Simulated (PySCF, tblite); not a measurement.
# BeCl₂H₄O₂: changes of charge

Wanted: changes of charge for BeCl₂H₄O₂ (`[OH2]->[Be](<-[OH2])([Cl])[Cl]`).

Computed with tblite 0.8.0 and PySCF 2.14.0 and routines of our own; the level stands in each step. Atoms count from 0.

## 1. The starting structure

9 atoms, charge 0, multiplicity 1; geometry from: start built from the parent or by distance geometry.

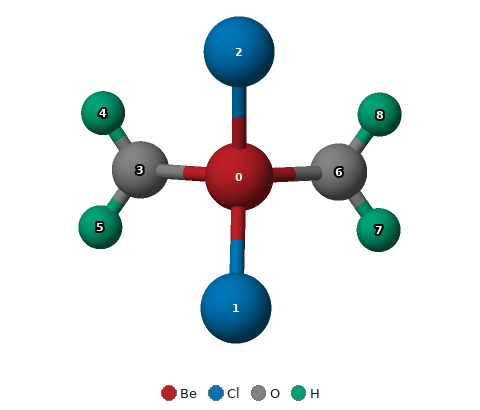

The starting geometry (beryllium red, chlorine blue, oxygen grey, hydrogen teal); sticks join atoms by distance alone.

## 2. Optimising the geometry with GFN2-xTB

Job settings and geometry (Å):

```
{"job": {"kind": "relax", "xc": "GFN2-xTB", "basis": "xTB"}, "charge": 0, "multiplicity": 1}
Be     0.534400    -0.003600     0.357600
Cl     0.125200     0.235100     2.187800
Cl     2.117100    -0.212400    -0.674200
O     -0.365000     1.351700    -0.466300
H      0.095200     1.770200    -1.156900
H     -0.794600     1.987800     0.113500
O     -0.527100    -1.338900    -0.168100
H     -1.023000    -1.791100     0.526800
H     -0.135100    -1.986900    -0.770500
```

Command:

```
$ OMP_NUM_THREADS=1 python redox_run.py task.json out
```

The driver reads the jobs from task.json and runs them one after another.

The log of the run:

```text
step      E/eV     max force
  0    -546.19257    1.684
  1    -546.21437    0.821
  2    -546.22028    0.110
  3    -546.22076    0.082
  4    -546.22122    0.085
  5    -546.22188    0.088
  6    -546.22203    0.047
  7    -546.22213    0.037
  8    -546.22223    0.050
  9    -546.22230    0.033
 10    -546.22232    0.016
 11    -546.22233    0.012
 12    -546.22235    0.018
 13    -546.22236    0.015
 14    -546.22237    0.012
 15    -546.22237    0.010
 16    -546.22238    0.009
```

The steps of the relaxation:

```
step  energy from step 0 (eV)  largest force (eV/Å)
   0                   0.0000                1.6840
   1                  -0.0218                0.8212
   2                  -0.0277                0.1097
   3                  -0.0282                0.0816
   4                  -0.0286                0.0850
   5                  -0.0293                0.0878
   6                  -0.0295                0.0474
   7                  -0.0296                0.0371
   8                  -0.0297                0.0501
   9                  -0.0297                0.0330
  10                  -0.0297                0.0164
  11                  -0.0298                0.0119
  12                  -0.0298                0.0175
  13                  -0.0298                0.0154
  14                  -0.0298                0.0117
  15                  -0.0298                0.0103
  16                  -0.0298                0.0086
```

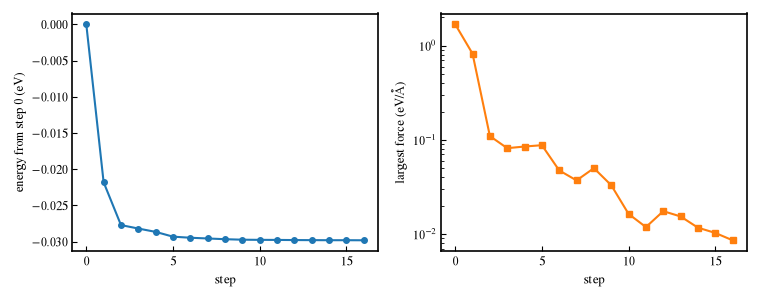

Energy and force, step by step.

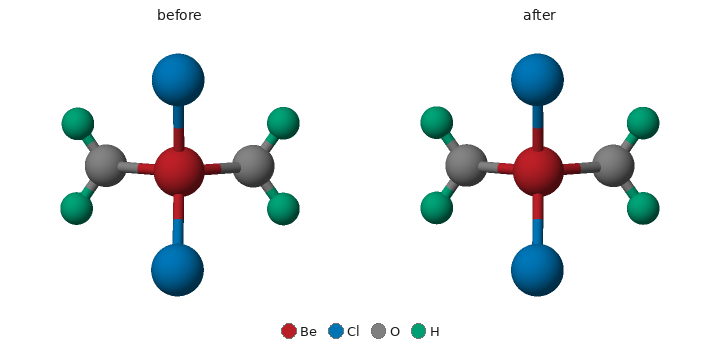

Before and after, at one scale.

Distances of close pairs at the start and the end, largest changes first:

```csv
bond,before (Å),after (Å),change (Å)
Be0–O3,1.823,1.788,-0.036
O3–H4,0.929,0.962,+0.033
Be0–Cl1,1.891,1.903,+0.013
O6–H8,0.968,0.962,-0.006
O6–H7,0.966,0.962,-0.004
Be0–O6,1.785,1.787,+0.002
Be0–Cl2,1.901,1.902,+0.002
O3–H5,0.962,0.962,-0.000
```

The next job starts from the end point, and lists it.

## 3. Infrared spectrum with GFN2-xTB

Job settings and geometry (Å):

```
{"job": {"kind": "ir", "xc": "GFN2-xTB", "basis": "xTB"}, "charge": 0, "multiplicity": 1}
Be     0.522396     0.007076     0.352292
Cl     0.128544     0.233082     2.200400
Cl     2.110949    -0.204205    -0.672896
O     -0.357183     1.336342    -0.456985
H      0.100493     1.784489    -1.174761
H     -0.788984     1.979542     0.113192
O     -0.525358    -1.344233    -0.165845
H     -1.025169    -1.793338     0.522333
H     -0.138575    -1.986767    -0.768080
```

The log of the run:

```text
mode    cm-1     km/mol
  1     106.4      0.04
  2     113.4     11.09
  3     127.9     38.20
  4     183.7      0.52
  5     187.2     21.74
  6     191.5     83.68
  7     210.4     10.15
  8     233.9     60.91
  9     314.7     70.43
 10     408.7    118.65
 11     437.4     14.41
 12     450.1    780.06
 13     477.5      0.07
 14     501.3     71.73
 15     705.3    394.73
 16    1450.5    381.83
 17    1456.0     41.86
 18    3563.9     21.39
 19    3566.3     59.27
 20    3568.1     11.29
 21    3572.5     78.04
ZPE 130.553  H(298)-E 158.161  G(298)-E 43.393 kJ/mol  S 384.94 J/(mol K)
```

The strongest bands and the atoms that carry them (share of the mass-weighted mode):

```csv
cm⁻¹,km/mol,atoms
192,83.7,"Be0 29 %, H4 18 %, H8 15 %, H5 14 %"
315,70.4,"Cl1 26 %, Cl2 26 %, O3 21 %, O6 21 %"
409,118.7,"Be0 37 %, H5 12 %, H7 12 %, H4 11 %"
450,780.1,Be0 47 %
501,71.7,Be0 59 %
705,394.7,Be0 73 %
1450,381.8,"H7 26 %, H8 26 %, H4 20 %, H5 20 %"
3572,78.0,"H7 34 %, H8 32 %, H5 19 %, H4 12 %"
```

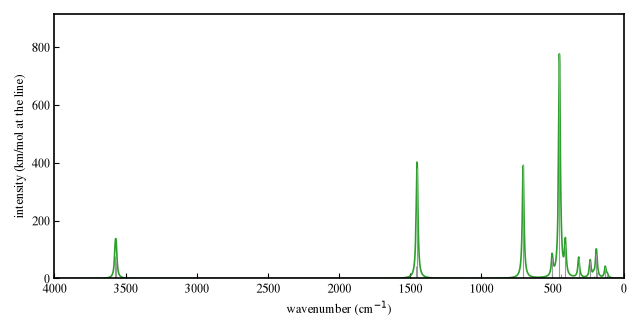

The infrared spectrum from these modes, unscaled. Lines are broadened to a width of 14 cm⁻¹ (Lorentzian).

## 4. Optimising the geometry at BP86-D3(BJ)/ma-def2-SVP

The job, as its differences from that of step 3:

```diff
@@ -1,2 +1,2 @@
-{"job": {"kind": "ir", "xc": "GFN2-xTB", "basis": "xTB"}, "charge": 0, "multiplicity": 1}
+{"job": {"xc": "BP86", "basis": "ma-def2-SVP", "d3": "d3bj", "grid": 1, "kind": "geom"}, "charge": 0, "multiplicity": 1}
 Be     0.522396     0.007076     0.352292
```

The log of the run:

```text
step   0  E = -1087.89481779  max force = 0.016572
step   1  E = -1087.89839429  max force = 0.007644
step   2  E = -1087.89950819  max force = 0.003436
step   3  E = -1087.89983223  max force = 0.002130
step   4  E = -1087.89986650  max force = 0.001091
step   5  E = -1087.89989782  max force = 0.000387
step   6  E = -1087.89989800  max force = 0.000289
optimisation converged
```

Run time: 30 s. Hardware: 1 thread of Arm Neoverse V1, shared host; peak memory 0.4 GiB.

Relaxation path:

```
step  energy from step 0 (eV)  largest force component (eV/Å)
   0                   0.0000                          0.8522
   1                  -0.0973                          0.3931
   2                  -0.1276                          0.1767
   3                  -0.1364                          0.1095
   4                  -0.1374                          0.0561
   5                  -0.1382                          0.0199
   6                  -0.1382                          0.0149
```

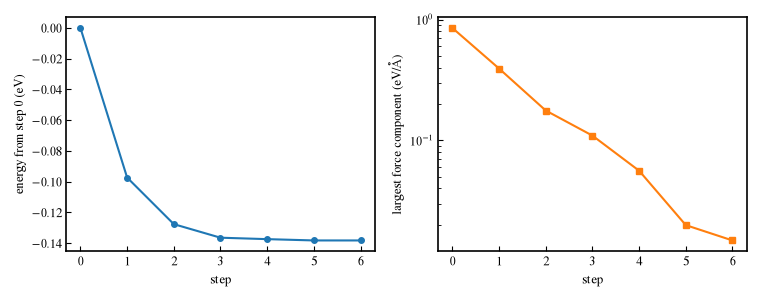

Energy and force, step by step.

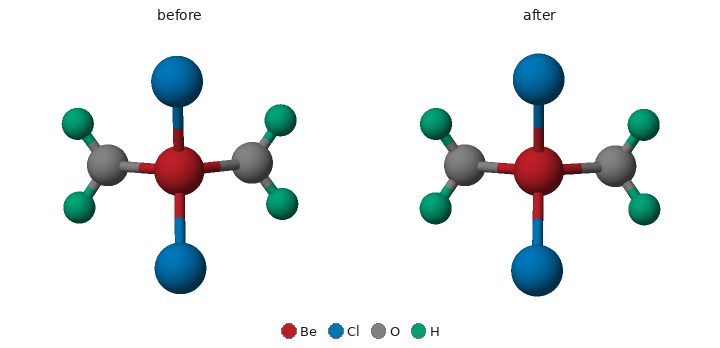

Before and after, at one scale.

Close pairs (by a distance rule), those that changed most:

```
   bond  before (Å)  after (Å)  change (Å)
Be0–Cl2       1.902      1.982      +0.079
Be0–Cl1       1.903      1.980      +0.077
 Be0–O3       1.788      1.754      -0.034
 Be0–O6       1.787      1.755      -0.032
  O6–H8       0.962      0.981      +0.019
  O3–H5       0.962      0.981      +0.019
  O3–H4       0.962      0.981      +0.019
  O6–H7       0.962      0.981      +0.019
```

The final coordinates are the input of the step that follows.

| at the end point | value |
| --- | --- |
| point group (found at 0.08 Å tolerance) | C2v |
| rotational constants (GHz, main isotopes) | 3.141, 1.642, 1.626 |
| dipole moment (D) | 4.23 |

## 5. Single point (BeCl₂H₄O₂): B3LYP-D3(BJ)/ma-def2-SVP

Geometry: BP86-D3(BJ)/ma-def2-SVP.

Job settings and geometry (Å):

```
{"job": {"kind": "sp", "xc": "B3LYP", "basis": "ma-def2-SVP", "d3": "d3bj", "grid": 2}, "charge": 0, "multiplicity": 1}
Be     0.347985     0.017620     0.232516
Cl     0.057668     0.301595     2.170625
Cl     2.023703    -0.240498    -0.793213
O     -0.429436     1.389736    -0.535058
H      0.211911     1.812439    -1.145791
H     -0.668658     2.044627     0.155347
O     -0.610395    -1.399693    -0.159090
H     -0.915491    -1.823590     0.671197
H     -0.039363    -2.038667    -0.637272
```

The log of the run:

```text
coarse grid: 8968 points
cycle   1  E = -1087.6115248771  dE =  2.717e-01  |g| = 7.638e-01  |ddm| = 3.318e+00
cycle   2  E = -1087.5230423780  dE =  8.848e-02  |g| = 1.056e+00  |ddm| = 1.670e+00
cycle   3  E = -1087.7316446112  dE = -2.086e-01  |g| = 1.078e-01  |ddm| = 8.373e-01
cycle   4  E = -1087.7341970902  dE = -2.552e-03  |g| = 2.855e-02  |ddm| = 1.851e-01
cycle   5  E = -1087.7343957449  dE = -1.987e-04  |g| = 4.294e-03  |ddm| = 5.456e-02
cycle   6  E = -1087.7344000520  dE = -4.307e-06  |g| = 1.173e-03  |ddm| = 1.526e-02
final grid: 78424 points
cycle   7  E = -1087.8570590644  dE = -6.333e-05  |g| = 5.317e-03  |ddm| = 4.100e-02
cycle   8  E = -1087.8570578058  dE =  1.259e-06  |g| = 6.026e-03  |ddm| = 1.129e-02
cycle   9  E = -1087.8570646936  dE = -6.888e-06  |g| = 9.751e-04  |ddm| = 5.209e-03
cycle  10  E = -1087.8570648630  dE = -1.694e-07  |g| = 2.494e-04  |ddm| = 1.089e-03
cycle  11  E = -1087.8570648783  dE = -1.527e-08  |g| = 3.686e-05  |ddm| = 3.723e-04
cycle  12  E = -1087.8570648786  dE = -3.324e-10  |g| = 1.256e-05  |ddm| = 1.517e-04
converged SCF energy = -1087.8570648786
```

Wall time 2.8 s (1 thread of Arm Neoverse V1, shared host); peak memory 0.53 GiB.

## 6. Single point (BeCl2H4O2− (doublet)): B3LYP-D3(BJ)/ma-def2-SVP

Geometry: BP86-D3(BJ)/ma-def2-SVP, that of another charge or spin state.

The job, as its differences from that of step 5:

```diff
@@ -1,2 +1,2 @@
-{"job": {"kind": "sp", "xc": "B3LYP", "basis": "ma-def2-SVP", "d3": "d3bj", "grid": 2}, "charge": 0, "multiplicity": 1}
+{"job": {"kind": "sp", "xc": "B3LYP", "basis": "ma-def2-SVP", "d3": "d3bj", "grid": 2}, "charge": -1, "multiplicity": 2}
 Be     0.347985     0.017620     0.232516
```

The log of the run:

```text
final grid: 78424 points
cycle   1  E = -1087.8546974156  dE = -4.146e-03  |g| = 1.143e-01  |ddm| = 3.274e+00
cycle   2  E = -1087.8475682588  dE =  7.129e-03  |g| = 1.827e-01  |ddm| = 5.780e-01
cycle   3  E = -1087.8608587442  dE = -1.329e-02  |g| = 1.044e-02  |ddm| = 6.444e-01
cycle   4  E = -1087.8609308005  dE = -7.206e-05  |g| = 2.670e-03  |ddm| = 2.052e-01
cycle   5  E = -1087.8609376123  dE = -6.812e-06  |g| = 6.510e-04  |ddm| = 1.275e-01
cycle   6  E = -1087.8609383998  dE = -7.875e-07  |g| = 2.841e-04  |ddm| = 6.123e-02
cycle   7  E = -1087.8609385020  dE = -1.022e-07  |g| = 1.233e-04  |ddm| = 2.072e-02
cycle   8  E = -1087.8609385128  dE = -1.085e-08  |g| = 4.524e-05  |ddm| = 5.505e-03
cycle   9  E = -1087.8609385143  dE = -1.491e-09  |g| = 1.330e-05  |ddm| = 1.087e-03
converged SCF energy = -1087.8609385143
```

Wall time 5.2 s (1 thread of Arm Neoverse V1, shared host); peak memory 0.53 GiB.

## 7. Optimising the geometry with GFN2-xTB

This step treats BeCl2H4O2− (doublet).

Job settings and geometry (Å):

```
{"job": {"kind": "relax", "xc": "GFN2-xTB", "basis": "xTB"}, "charge": -1, "multiplicity": 2}
Be     0.364200     0.011500     0.227200
Cl     0.046900     0.310200     2.147600
Cl     2.041200    -0.248100    -0.790000
O     -0.431900     1.404400    -0.555700
H      0.208700     1.808600    -1.134500
H     -0.679700     2.042900     0.146600
O     -0.610000    -1.393900    -0.170100
H     -0.904000    -1.814600     0.676200
H     -0.030400    -2.045500    -0.638500
```

The log of the run:

```text
step      E/eV     max force
  0    -546.31872    4.289
  1    -547.14539    2.695
  2    -547.60363    1.720
  3    -547.80231    2.197
  4    -548.04123    3.941
  5    -548.35596    3.159
  6    -548.68111   11.747
  7    -549.47598    4.150
  8    -549.41900   11.601
  9    -550.14247    2.031
 10    -550.24298    1.036
 11    -550.30722    0.975
 12    -550.34644    1.231
 13    -550.42360    0.810
 14    -550.45815    0.522
 15    -550.49355    0.509
 16    -550.52078    0.671
 17    -550.55229    0.744
 18    -550.57965    0.633
 19    -550.60862    0.554
 20    -550.63554    0.477
 21    -550.65761    0.500
 22    -550.67233    0.486
 23    -550.66662    1.129
 24    -550.68727    0.339
 25    -550.69327    0.192
 26    -550.70694    0.277
 27    -550.71199    0.244
 28    -550.71870    0.248
 29    -550.72479    0.181
 30    -550.72936    0.206
 31    -550.73242    0.285
 32    -550.73482    0.142
 33    -550.73724    0.122
 34    -550.73862    0.125
 35    -550.73989    0.147
 36    -550.74301    0.157
 37    -550.74833    0.194
 38    -550.75670    0.208
 39    -550.76513    0.175
 40    -550.77038    0.164
 41    -550.77214    0.137
 42    -550.77346    0.168
 43    -550.77575    0.189
 44    -550.78448    0.339
 45    -550.78799    0.279
 46    -550.79192    0.186
 47    -550.79627    0.193
 48    -550.80147    0.190
 49    -550.80446    0.129
 50    -550.80563    0.170
 51    -550.80663    0.126
 52    -550.80733    0.100
 53    -550.80816    0.155
 54    -550.80915    0.185
 55    -550.81016    0.188
 56    -550.81123    0.146
 57    -550.81243    0.104
 58    -550.81354    0.088
 59    -550.81443    0.131
 60    -550.81503    0.064
 61    -550.81532    0.059
 62    -550.81548    0.052
 63    -550.81573    0.063
 64    -550.81615    0.069
 65    -550.81673    0.060
 66    -550.81750    0.091
 67    -550.81858    0.141
 68    -550.82013    0.165
 69    -550.82208    0.204
 70    -550.82377    0.126
 71    -550.82528    0.118
 72    -550.82598    0.120
 73    -550.82654    0.094
 74    -550.82716    0.116
 75    -550.82887    0.184
 76    -550.83160    0.231
 77    -550.83554    0.177
 78    -550.83868    0.112
 79    -550.84080    0.167
 80    -550.84261    0.175
 81    -550.84390    0.226
 82    -550.84247    0.273
 83    -550.84569    0.168
 84    -550.84645    0.102
 85    -550.84708    0.129
 86    -550.84826    0.066
 87    -550.84857    0.148
 88    -550.84947    0.105
 89    -550.85043    0.157
 90    -550.85167    0.191
 91    -550.85291    0.195
 92    -550.85384    0.184
 93    -550.85443    0.105
 94    -550.85480    0.087
 95    -550.85561    0.125
 96    -550.85712    0.196
 97    -550.86016    0.334
 98    -550.86535    0.376
 99    -550.87437    0.289
100    -550.87180    0.680
101    -550.87653    0.231
102    -550.87804    0.419
103    -550.88007    0.106
104    -550.88070    0.142
105    -550.88183    0.190
106    -550.88334    0.117
107    -550.88474    0.060
108    -550.88526    0.123
109    -550.88602    0.093
110    -550.88615    0.074
111    -550.88658    0.172
112    -550.88713    0.104
113    -550.88764    0.071
114    -550.88863    0.086
115    -550.89223    0.151
116    -550.89366    0.213
117    -550.89496    0.346
118    -550.89676    0.144
119    -550.89756    0.076
120    -550.89801    0.098
121    -550.89830    0.085
122    -550.89856    0.066
123    -550.89880    0.052
124    -550.89901    0.037
125    -550.89921    0.050
126    -550.89942    0.062
127    -550.89963    0.044
128    -550.89987    0.033
129    -550.90012    0.041
130    -550.90045    0.082
131    -550.90086    0.129
132    -550.90142    0.196
133    -550.90244    0.232
134    -550.90402    0.232
135    -550.90562    0.183
136    -550.90753    0.266
137    -550.90921    0.102
138    -550.91010    0.085
139    -550.91044    0.055
140    -550.91064    0.037
141    -550.91074    0.020
142    -550.91078    0.025
143    -550.91084    0.023
144    -550.91088    0.020
145    -550.91093    0.018
146    -550.91101    0.030
147    -550.91114    0.054
148    -550.91132    0.068
149    -550.91149    0.058
150    -550.91158    0.039
151    -550.91164    0.026
152    -550.91170    0.021
153    -550.91177    0.020
154    -550.91185    0.021
155    -550.91190    0.017
156    -550.91192    0.011
157    -550.91193    0.003
```

Step by step: (not every step is listed) (the energy doesn't fall at every step)

```csv
step,energy from step 0 (eV),largest force (eV/Å)
0,0.0000,4.2894
1,-0.8267,2.6955
2,-1.2849,1.7202
3,-1.4836,2.1965
4,-1.7225,3.9405
5,-2.0372,3.1586
6,-2.3624,11.7466
7,-3.1573,4.1505
8,-3.1003,11.6014
22,-4.3536,0.4861
36,-4.4243,0.1569
50,-4.4869,0.1695
64,-4.4974,0.0686
78,-4.5200,0.1118
92,-4.5351,0.1843
106,-4.5646,0.1175
120,-4.5793,0.0980
134,-4.5853,0.2323
148,-4.5926,0.0676
152,-4.5930,0.0215
153,-4.5931,0.0203
154,-4.5931,0.0211
155,-4.5932,0.0175
156,-4.5932,0.0108
157,-4.5932,0.0035
```

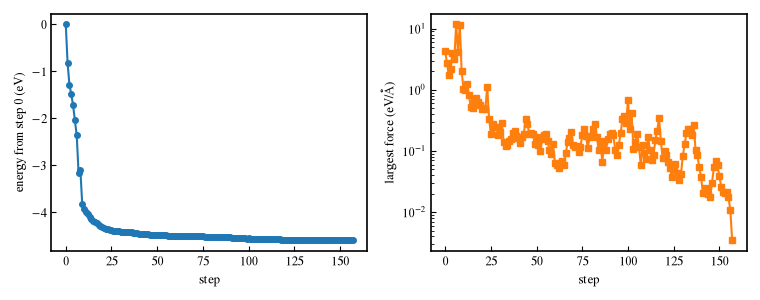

Energy and force, step by step.

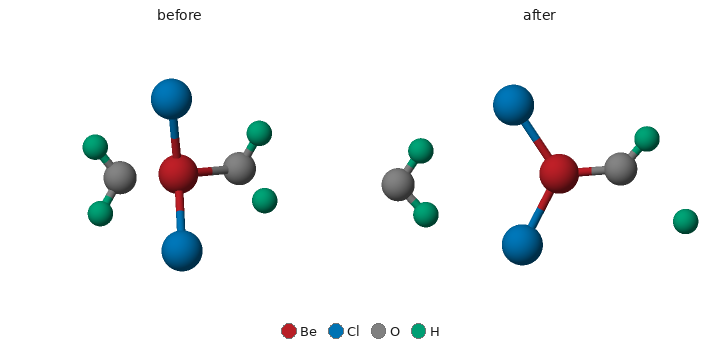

The geometry before (left) and after (right).

Close pairs (by a distance rule), those that changed most:

```csv
bond,before (Å),after (Å),change (Å)
Be0–O3,1.785,3.815,+2.030
O6–H7,0.990,1.974,+0.984
Be0–O6,1.756,1.459,-0.296
Be0–Cl1,1.969,1.898,-0.071
O6–H8,0.990,0.946,-0.044
Be0–Cl2,1.978,1.951,-0.028
O3–H5,0.981,0.967,-0.014
O3–H4,0.953,0.965,+0.012
```

The final coordinates are the input of the step that follows.

## 8. Infrared spectrum with GFN2-xTB

Job settings and geometry (Å):

```
{"job": {"kind": "ir", "xc": "GFN2-xTB", "basis": "xTB"}, "charge": -1, "multiplicity": 2}
Be    -0.016827    -0.627453     0.025762
Cl    -0.913499     0.599809     1.162385
Cl     1.087757     0.056967    -1.428943
O      0.301533     3.140775    -0.480550
H      0.712828     2.437690    -0.997939
H     -0.204714     2.661235     0.188706
O     -0.128514    -2.070843     0.208525
H     -1.054203    -3.287302     1.456903
H      0.220685    -2.835322    -0.225947
```

The log of the run:

```text
mode    cm-1     km/mol
  1      22.9      0.03
  2      66.9      0.19
  3      75.9     13.15
  4     122.1      5.25
  5     144.9     33.28
  6     162.6     11.55
  7     231.1      3.09
  8     314.9     24.74
  9     321.5      2.00
 10     328.5     66.15
 11     338.3     21.89
 12     468.7    133.86
 13     492.4     71.28
 14     542.9    203.51
 15     585.6    268.18
 16     728.5      0.61
 17     971.4    294.34
 18    1579.9    290.08
 19    3508.8     69.64
 20    3556.4    122.38
 21    3792.3      1.78
ZPE 109.796  H(298)-E 139.399  G(298)-E 15.763 kJ/mol  S 414.68 J/(mol K)
```

Which atoms move in the most intense modes:

```
cm⁻¹  km/mol              atoms
 469   133.9   H8 83 %, O6 12 %
 492    71.3  H8 63 %, Be0 17 %
 543   203.5   H5 53 %, H4 39 %
 586   268.2  Be0 70 %, H8 14 %
 971   294.3  Be0 70 %, O6 25 %
1580   290.1   H5 47 %, H4 46 %
3509    69.6   H5 77 %, H4 16 %
3556   122.4   H4 78 %, H5 18 %
```

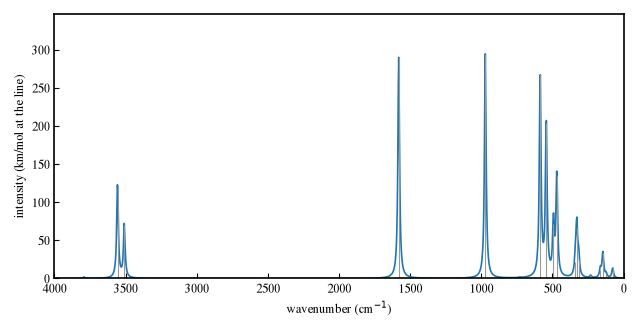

The infrared spectrum from these modes, unscaled. Lines are broadened to a width of 14 cm⁻¹ (Lorentzian).

(Part 1 of 3 ends here.)
